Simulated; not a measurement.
Molecular dynamics of TiCl$_{3}$F (part 1 of 4)

System: TiCl$_{3}$F.
Method: RKS PBE/def2-SVP.

It belongs to a series of runs on one base structure; here: dynamics from the start.

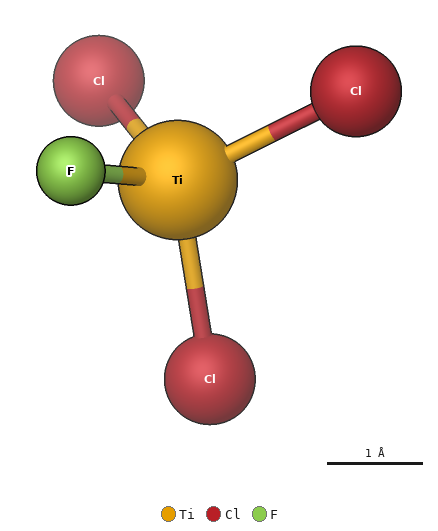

The input geometry (ball-and-stick view, seen at a tilt). Sticks mark near contacts. Bond lengths as drawn: Cl–Ti 2.18 Å and F–Ti 1.73 Å.

### The input
```yaml
crystal:
  periodic: [false, false, false]
  atoms:
    - { symbol: Ti, position_ang: [0.013985, -0.023371, 0.010023] }
    - { symbol: Cl, position_ang: [0.004999, -0.008343, 2.189676] }
    - { symbol: Cl, position_ang: [2.066185, -0.008417, -0.724458] }
    - { symbol: F, position_ang: [-0.803456, 1.392555, -0.568198] }
    - { symbol: Cl, position_ang: [-1.025013, -1.793024, -0.724843] }
basis:
  gaussian: { orbitals: def2-SVP }
hamiltonian:
  xc: pbe
md:
  timestep: 2.0
  n_steps: 150
  ensemble: nve
  temperature: 1500.0
  initial_velocities: maxwell_boltzmann
  seed: 339150
```

Command:
```bash
dft run input.yaml --threads 2 --pin off --max-ram 3072MiB --backend cpu --events-out ev --progress --plain --runs-dir out
```

### Output
```
Engine: dft, aarch64-unknown-linux-gnu
Functional definition: PBE
  parameter kappa = 0.804
  parameter beta = 0.06672455060314922
  exchange = pbe_x(kappa = kappa, mu = beta*pi^2/3)
  correlation = pbe_c(beta = beta)
1113 factors; their error is unknown
mean field evaluation 1: about -63365.3845 eV, gradient 3.5e1 eV
mean field evaluation 2: about -63296.8592 eV, gradient 2.2e2 eV
mean field evaluation 4: about -63360.1075 eV, gradient 6.0e1 eV
mean field evaluation 8: about -63367.4224 eV, gradient 5.3e-2 eV
mean field evaluation 16: about -63367.3698 eV, gradient 2.3e-5 eV
mean field -63367.36979514 eV, -2328.7078880255 hartree, gradient 2.3e-5 eV, S^2 0.000000; 0 other end points of the search recorded, 0 dependent functions left out
the calculation of the forces begins
reference -63367.36989910 eV, -2328.7078918458 hartree; 41, 41 occupied and 58, 58 virtual orbitals, 1113 factors
md step     0: t =     0.00 fs  T =  1500.0 K  F+E_penalty+E_count = -63367.36979514 eV  E_kin = 0.581670 eV  conserved = -63366.78812515 eV  (27 SCF iters)
these checks for a lower state are left out or cut short: starts, cluster_reference, orbital_swaps, neighbouring_geometries, increment
1113 factors; their error is unknown
mean field -63367.35803553 eV, -2328.7074558677 hartree, gradient 6.8e-5 eV, S^2 0.000000; 0 other end points of the search recorded, 0 dependent functions left out
the calculation of the forces begins
reference -63367.35813974 eV, -2328.7074596973 hartree; 41, 41 occupied and 58, 58 virtual orbitals, 1113 factors
md step     1: t =     2.00 fs  T =  1469.8 K  F+E_penalty+E_count = -63367.35803553 eV  E_kin = 0.569957 eV  conserved = -63366.78807828 eV  (26 SCF iters)
[... from here on the SCF iterations and repeated set-up lines of each step are left out, up to the last step ...]
md step     2: t =     4.00 fs  T =  1385.7 K  F+E_penalty+E_count = -63367.32484695 eV  E_kin = 0.537348 eV  conserved = -63366.78749902 eV  (27 SCF iters)
md step     3: t =     6.00 fs  T =  1272.3 K  F+E_penalty+E_count = -63367.27991152 eV  E_kin = 0.493375 eV  conserved = -63366.78653633 eV  (27 SCF iters)
md step     4: t =     8.00 fs  T =  1167.4 K  F+E_penalty+E_count = -63367.23837014 eV  E_kin = 0.452713 eV  conserved = -63366.78565759 eV  (27 SCF iters)
md step     5: t =    10.00 fs  T =  1104.6 K  F+E_penalty+E_count = -63367.21371094 eV  E_kin = 0.428329 eV  conserved = -63366.78538156 eV  (27 SCF iters)
md step     6: t =    12.00 fs  T =  1094.2 K  F+E_penalty+E_count = -63367.21015482 eV  E_kin = 0.424298 eV  conserved = -63366.78585696 eV  (26 SCF iters)
md step     7: t =    14.00 fs  T =  1118.6 K  F+E_penalty+E_count = -63367.22049578 eV  E_kin = 0.433765 eV  conserved = -63366.78673091 eV  (27 SCF iters)
md step     8: t =    16.00 fs  T =  1144.4 K  F+E_penalty+E_count = -63367.23122515 eV  E_kin = 0.443762 eV  conserved = -63366.78746352 eV  (27 SCF iters)
md step     9: t =    18.00 fs  T =  1141.9 K  F+E_penalty+E_count = -63367.23054527 eV  E_kin = 0.442818 eV  conserved = -63366.78772711 eV  (27 SCF iters)
md step    10: t =    20.00 fs  T =  1098.6 K  F+E_penalty+E_count = -63367.21352188 eV  E_kin = 0.425996 eV  conserved = -63366.78752581 eV  (27 SCF iters)
md step    11: t =    22.00 fs  T =  1019.5 K  F+E_penalty+E_count = -63367.18238916 eV  E_kin = 0.395330 eV  conserved = -63366.78705924 eV  (27 SCF iters)
md step    12: t =    24.00 fs  T =   921.2 K  F+E_penalty+E_count = -63367.14376386 eV  E_kin = 0.357219 eV  conserved = -63366.78654513 eV  (28 SCF iters)
md step    13: t =    26.00 fs  T =   823.2 K  F+E_penalty+E_count = -63367.10533715 eV  E_kin = 0.319205 eV  conserved = -63366.78613208 eV  (28 SCF iters)
md step    14: t =    28.00 fs  T =   741.6 K  F+E_penalty+E_count = -63367.07348023 eV  E_kin = 0.287591 eV  conserved = -63366.78588948 eV  (28 SCF iters)
md step    15: t =    30.00 fs  T =   686.5 K  F+E_penalty+E_count = -63367.05202508 eV  E_kin = 0.266193 eV  conserved = -63366.78583161 eV  (28 SCF iters)
md step    16: t =    32.00 fs  T =   660.1 K  F+E_penalty+E_count = -63367.04192811 eV  E_kin = 0.255985 eV  conserved = -63366.78594271 eV  (28 SCF iters)
md step    17: t =    34.00 fs  T =   658.3 K  F+E_penalty+E_count = -63367.04145204 eV  E_kin = 0.255258 eV  conserved = -63366.78619400 eV  (28 SCF iters)
md step    18: t =    36.00 fs  T =   670.7 K  F+E_penalty+E_count = -63367.04661348 eV  E_kin = 0.260066 eV  conserved = -63366.78654791 eV  (28 SCF iters)
md step    19: t =    38.00 fs  T =   683.0 K  F+E_penalty+E_count = -63367.05181691 eV  E_kin = 0.264864 eV  conserved = -63366.78695329 eV  (30 SCF iters)
md step    20: t =    40.00 fs  T =   679.3 K  F+E_penalty+E_count = -63367.05074181 eV  E_kin = 0.263408 eV  conserved = -63366.78733366 eV  (31 SCF iters)
md step    21: t =    42.00 fs  T =   644.8 K  F+E_penalty+E_count = -63367.03763293 eV  E_kin = 0.250054 eV  conserved = -63366.78757862 eV  (31 SCF iters)
md step    22: t =    44.00 fs  T =   571.2 K  F+E_penalty+E_count = -63367.00906440 eV  E_kin = 0.221504 eV  conserved = -63366.78756019 eV  (30 SCF iters)
md step    23: t =    46.00 fs  T =   460.8 K  F+E_penalty+E_count = -63366.96588620 eV  E_kin = 0.178699 eV  conserved = -63366.78718746 eV  (31 SCF iters)
md step    24: t =    48.00 fs  T =   329.9 K  F+E_penalty+E_count = -63366.91444347 eV  E_kin = 0.127939 eV  conserved = -63366.78650472 eV  (30 SCF iters)
md step    25: t =    50.00 fs  T =   206.1 K  F+E_penalty+E_count = -63366.86567262 eV  E_kin = 0.079922 eV  conserved = -63366.78575101 eV  (30 SCF iters)
md step    26: t =    52.00 fs  T =   118.8 K  F+E_penalty+E_count = -63366.83134528 eV  E_kin = 0.046070 eV  conserved = -63366.78527573 eV  (30 SCF iters)
md step    27: t =    54.00 fs  T =    86.4 K  F+E_penalty+E_count = -63366.81880803 eV  E_kin = 0.033491 eV  conserved = -63366.78531746 eV  (30 SCF iters)
md step    28: t =    56.00 fs  T =   107.3 K  F+E_penalty+E_count = -63366.82745137 eV  E_kin = 0.041628 eV  conserved = -63366.78582370 eV  (31 SCF iters)
md step    29: t =    58.00 fs  T =   162.4 K  F+E_penalty+E_count = -63366.84946560 eV  E_kin = 0.062969 eV  conserved = -63366.78649671 eV  (30 SCF iters)
md step    30: t =    60.00 fs  T =   224.9 K  F+E_penalty+E_count = -63366.87423998 eV  E_kin = 0.087224 eV  conserved = -63366.78701625 eV  (30 SCF iters)
md step    31: t =    62.00 fs  T =   273.4 K  F+E_penalty+E_count = -63366.89323130 eV  E_kin = 0.106010 eV  conserved = -63366.78722143 eV  (30 SCF iters)
md step    32: t =    64.00 fs  T =   297.7 K  F+E_penalty+E_count = -63366.90259012 eV  E_kin = 0.115457 eV  conserved = -63366.78713309 eV  (30 SCF iters)
md step    33: t =    66.00 fs  T =   299.7 K  F+E_penalty+E_count = -63366.90308007 eV  E_kin = 0.116215 eV  conserved = -63366.78686497 eV  (30 SCF iters)
md step    34: t =    68.00 fs  T =   288.6 K  F+E_penalty+E_count = -63366.89846600 eV  E_kin = 0.111929 eV  conserved = -63366.78653719 eV  (28 SCF iters)
md step    35: t =    70.00 fs  T =   277.1 K  F+E_penalty+E_count = -63366.89367112 eV  E_kin = 0.107435 eV  conserved = -63366.78623613 eV  (28 SCF iters)
md step    36: t =    72.00 fs  T =   276.9 K  F+E_penalty+E_count = -63366.89337058 eV  E_kin = 0.107359 eV  conserved = -63366.78601110 eV  (28 SCF iters)
md step    37: t =    74.00 fs  T =   297.2 K  F+E_penalty+E_count = -63366.90112688 eV  E_kin = 0.115239 eV  conserved = -63366.78588780 eV  (28 SCF iters)
md step    38: t =    76.00 fs  T =   343.0 K  F+E_penalty+E_count = -63366.91890819 eV  E_kin = 0.133026 eV  conserved = -63366.78588205 eV  (28 SCF iters)
md step    39: t =    78.00 fs  T =   414.6 K  F+E_penalty+E_count = -63366.94679814 eV  E_kin = 0.160791 eV  conserved = -63366.78600723 eV  (28 SCF iters)
md step    40: t =    80.00 fs  T =   506.8 K  F+E_penalty+E_count = -63366.98279335 eV  E_kin = 0.196522 eV  conserved = -63366.78627181 eV  (19 SCF iters)
md step    41: t =    82.00 fs  T =   608.7 K  F+E_penalty+E_count = -63367.02272660 eV  E_kin = 0.236060 eV  conserved = -63366.78666657 eV  (28 SCF iters)
md step    42: t =    84.00 fs  T =   705.0 K  F+E_penalty+E_count = -63367.06051296 eV  E_kin = 0.273372 eV  conserved = -63366.78714125 eV  (28 SCF iters)
md step    43: t =    86.00 fs  T =   777.5 K  F+E_penalty+E_count = -63367.08906055 eV  E_kin = 0.301482 eV  conserved = -63366.78757901 eV  (28 SCF iters)
md step    44: t =    88.00 fs  T =   810.8 K  F+E_penalty+E_count = -63367.10218942 eV  E_kin = 0.314398 eV  conserved = -63366.78779124 eV  (28 SCF iters)
md step    45: t =    90.00 fs  T =   799.3 K  F+E_penalty+E_count = -63367.09753409 eV  E_kin = 0.309959 eV  conserved = -63366.78757528 eV  (28 SCF iters)
md step    46: t =    92.00 fs  T =   754.4 K  F+E_penalty+E_count = -63367.07941798 eV  E_kin = 0.292547 eV  conserved = -63366.78687067 eV  (28 SCF iters)
md step    47: t =    94.00 fs  T =   705.2 K  F+E_penalty+E_count = -63367.05939956 eV  E_kin = 0.273478 eV  conserved = -63366.78592162 eV  (30 SCF iters)
md step    48: t =    96.00 fs  T =   688.7 K  F+E_penalty+E_count = -63367.05230309 eV  E_kin = 0.267064 eV  conserved = -63366.78523929 eV  (29 SCF iters)
md step    49: t =    98.00 fs  T =   730.5 K  F+E_penalty+E_count = -63367.06854957 eV  E_kin = 0.283286 eV  conserved = -63366.78526364 eV  (30 SCF iters)
md step    50: t =   100.00 fs  T =   829.8 K  F+E_penalty+E_count = -63367.10775132 eV  E_kin = 0.321765 eV  conserved = -63366.78598672 eV  (28 SCF iters)
md step    51: t =   102.00 fs  T =   959.0 K  F+E_penalty+E_count = -63367.15884560 eV  E_kin = 0.371888 eV  conserved = -63366.78695751 eV  (27 SCF iters)
md step    52: t =   104.00 fs  T =  1080.6 K  F+E_penalty+E_count = -63367.20669071 eV  E_kin = 0.419026 eV  conserved = -63366.78766443 eV  (28 SCF iters)
md step    53: t =   106.00 fs  T =  1165.3 K  F+E_penalty+E_count = -63367.23975578 eV  E_kin = 0.451884 eV  conserved = -63366.78787131 eV  (28 SCF iters)
md step    54: t =   108.00 fs  T =  1202.5 K  F+E_penalty+E_count = -63367.25397067 eV  E_kin = 0.466324 eV  conserved = -63366.78764652 eV  (19 SCF iters)
md step    55: t =   110.00 fs  T =  1198.7 K  F+E_penalty+E_count = -63367.25203028 eV  E_kin = 0.464830 eV  conserved = -63366.78719999 eV  (28 SCF iters)
md step    56: t =   112.00 fs  T =  1169.9 K  F+E_penalty+E_count = -63367.24038942 eV  E_kin = 0.453664 eV  conserved = -63366.78672495 eV  (28 SCF iters)
md step    57: t =   114.00 fs  T =  1134.5 K  F+E_penalty+E_count = -63367.22627386 eV  E_kin = 0.439934 eV  conserved = -63366.78633940 eV  (28 SCF iters)
md step    58: t =   116.00 fs  T =  1107.9 K  F+E_penalty+E_count = -63367.21571480 eV  E_kin = 0.429618 eV  conserved = -63366.78609634 eV  (28 SCF iters)
md step    59: t =   118.00 fs  T =  1100.0 K  F+E_penalty+E_count = -63367.21258091 eV  E_kin = 0.426570 eV  conserved = -63366.78601127 eV  (28 SCF iters)
md step    60: t =   120.00 fs  T =  1114.4 K  F+E_penalty+E_count = -63367.21823721 eV  E_kin = 0.432153 eV  conserved = -63366.78608466 eV  (28 SCF iters)
md step    61: t =   122.00 fs  T =  1148.0 K  F+E_penalty+E_count = -63367.23149733 eV  E_kin = 0.445185 eV  conserved = -63366.78631253 eV  (28 SCF iters)
md step    62: t =   124.00 fs  T =  1191.5 K  F+E_penalty+E_count = -63367.24871727 eV  E_kin = 0.462037 eV  conserved = -63366.78668017 eV  (27 SCF iters)
md step    63: t =   126.00 fs  T =  1230.0 K  F+E_penalty+E_count = -63367.26411228 eV  E_kin = 0.476967 eV  conserved = -63366.78714503 eV  (28 SCF iters)
md step    64: t =   128.00 fs  T =  1245.5 K  F+E_penalty+E_count = -63367.27056799 eV  E_kin = 0.482961 eV  conserved = -63366.78760708 eV  (28 SCF iters)
md step    65: t =   130.00 fs  T =  1220.9 K  F+E_penalty+E_count = -63367.26133100 eV  E_kin = 0.473438 eV  conserved = -63366.78789347 eV  (27 SCF iters)
md step    66: t =   132.00 fs  T =  1147.4 K  F+E_penalty+E_count = -63367.23273554 eV  E_kin = 0.444943 eV  conserved = -63366.78779274 eV  (27 SCF iters)
md step    67: t =   134.00 fs  T =  1031.8 K  F+E_penalty+E_count = -63367.18729072 eV  E_kin = 0.400102 eV  conserved = -63366.78718906 eV  (27 SCF iters)
md step    68: t =   136.00 fs  T =   899.7 K  F+E_penalty+E_count = -63367.13510875 eV  E_kin = 0.348871 eV  conserved = -63366.78623764 eV  (30 SCF iters)
md step    69: t =   138.00 fs  T =   788.6 K  F+E_penalty+E_count = -63367.09121577 eV  E_kin = 0.305814 eV  conserved = -63366.78540222 eV  (27 SCF iters)
md step    70: t =   140.00 fs  T =   730.6 K  F+E_penalty+E_count = -63367.06848099 eV  E_kin = 0.283294 eV  conserved = -63366.78518691 eV  (26 SCF iters)
md step    71: t =   142.00 fs  T =   733.6 K  F+E_penalty+E_count = -63367.07020953 eV  E_kin = 0.284488 eV  conserved = -63366.78572115 eV  (28 SCF iters)
md step    72: t =   144.00 fs  T =   777.8 K  F+E_penalty+E_count = -63367.08826542 eV  E_kin = 0.301625 eV  conserved = -63366.78664080 eV  (28 SCF iters)
md step    73: t =   146.00 fs  T =   827.7 K  F+E_penalty+E_count = -63367.10837353 eV  E_kin = 0.320965 eV  conserved = -63366.78740860 eV  (28 SCF iters)
md step    74: t =   148.00 fs  T =   852.1 K  F+E_penalty+E_count = -63367.11812392 eV  E_kin = 0.330419 eV  conserved = -63366.78770444 eV  (28 SCF iters)
md step    75: t =   150.00 fs  T =   836.8 K  F+E_penalty+E_count = -63367.11203839 eV  E_kin = 0.324505 eV  conserved = -63366.78753346 eV  (28 SCF iters)
md step    76: t =   152.00 fs  T =   786.0 K  F+E_penalty+E_count = -63367.09186634 eV  E_kin = 0.304778 eV  conserved = -63366.78708804 eV  (28 SCF iters)
md step    77: t =   154.00 fs  T =   715.1 K  F+E_penalty+E_count = -63367.06389736 eV  E_kin = 0.277320 eV  conserved = -63366.78657770 eV  (28 SCF iters)
md step    78: t =   156.00 fs  T =   643.8 K  F+E_penalty+E_count = -63367.03578574 eV  E_kin = 0.249642 eV  conserved = -63366.78614331 eV  (28 SCF iters)
md step    79: t =   158.00 fs  T =   589.0 K  F+E_penalty+E_count = -63367.01425025 eV  E_kin = 0.228394 eV  conserved = -63366.78585635 eV  (28 SCF iters)
md step    80: t =   160.00 fs  T =   562.4 K  F+E_penalty+E_count = -63367.00381794 eV  E_kin = 0.218074 eV  conserved = -63366.78574346 eV  (28 SCF iters)
md step    81: t =   162.00 fs  T =   568.6 K  F+E_penalty+E_count = -63367.00629406 eV  E_kin = 0.220483 eV  conserved = -63366.78581084 eV  (28 SCF iters)
md step    82: t =   164.00 fs  T =   604.9 K  F+E_penalty+E_count = -63367.02061107 eV  E_kin = 0.234555 eV  conserved = -63366.78605609 eV  (28 SCF iters)
md step    83: t =   166.00 fs  T =   661.3 K  F+E_penalty+E_count = -63367.04288441 eV  E_kin = 0.256420 eV  conserved = -63366.78646464 eV  (28 SCF iters)
md step    84: t =   168.00 fs  T =   721.4 K  F+E_penalty+E_count = -63367.06672979 eV  E_kin = 0.279739 eV  conserved = -63366.78699075 eV  (28 SCF iters)
md step    85: t =   170.00 fs  T =   764.8 K  F+E_penalty+E_count = -63367.08411688 eV  E_kin = 0.296589 eV  conserved = -63366.78752809 eV  (28 SCF iters)
md step    86: t =   172.00 fs  T =   771.8 K  F+E_penalty+E_count = -63367.08716173 eV  E_kin = 0.299269 eV  conserved = -63366.78789240 eV  (28 SCF iters)
md step    87: t =   174.00 fs  T =   730.3 K  F+E_penalty+E_count = -63367.07104924 eV  E_kin = 0.283197 eV  conserved = -63366.78785208 eV  (28 SCF iters)
md step    88: t =   176.00 fs  T =   645.1 K  F+E_penalty+E_count = -63367.03743035 eV  E_kin = 0.250161 eV  conserved = -63366.78726901 eV  (28 SCF iters)
md step    89: t =   178.00 fs  T =   541.2 K  F+E_penalty+E_count = -63366.99616595 eV  E_kin = 0.209874 eV  conserved = -63366.78629163 eV  (28 SCF iters)
md step    90: t =   180.00 fs  T =   457.2 K  F+E_penalty+E_count = -63366.96270304 eV  E_kin = 0.177295 eV  conserved = -63366.78540839 eV  (29 SCF iters)
md step    91: t =   182.00 fs  T =   426.7 K  F+E_penalty+E_count = -63366.95062525 eV  E_kin = 0.165459 eV  conserved = -63366.78516635 eV  (28 SCF iters)
md step    92: t =   184.00 fs  T =   458.8 K  F+E_penalty+E_count = -63366.96363127 eV  E_kin = 0.177915 eV  conserved = -63366.78571602 eV  (27 SCF iters)
md step    93: t =   186.00 fs  T =   533.0 K  F+E_penalty+E_count = -63366.99336109 eV  E_kin = 0.206687 eV  conserved = -63366.78667403 eV  (28 SCF iters)
md step    94: t =   188.00 fs  T =   612.5 K  F+E_penalty+E_count = -63367.02497956 eV  E_kin = 0.237512 eV  conserved = -63366.78746784 eV  (28 SCF iters)
md step    95: t =   190.00 fs  T =   665.1 K  F+E_penalty+E_count = -63367.04569050 eV  E_kin = 0.257929 eV  conserved = -63366.78776176 eV  (28 SCF iters)
md step    96: t =   192.00 fs  T =   676.9 K  F+E_penalty+E_count = -63367.05004703 eV  E_kin = 0.262478 eV  conserved = -63366.78756922 eV  (28 SCF iters)
```

Time and hardware: the PBE/def2-SVP dynamics run behind this (5 atoms in its input) needed 4.4 min of wall time on 2 threads of Arm Neoverse V2, with a peak memory of 0.15 GiB. The host was shared, and the program was a development build.
